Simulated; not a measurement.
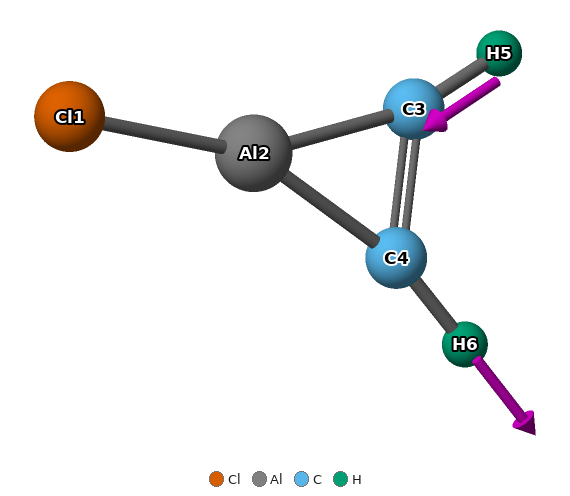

The arrows show one normal mode. Harmonic vibrations computed with RKS PBE0-D4/def2-TZVP at a stationary point of the same level.

What kind of motion is it?

Mostly out-of-phase stretching of 2 C–H bonds.

Estimate its harmonic wavenumber.

3129 cm⁻¹; it is mode 11 of 12 counted from the lowest.

Timing: the PBE0-D4/def2-TZVP vibrational analysis behind this (6 atoms in its input) took 74 s of wall time on 2 threads of Arm Neoverse V1. The host was shared, and the program was a development build.
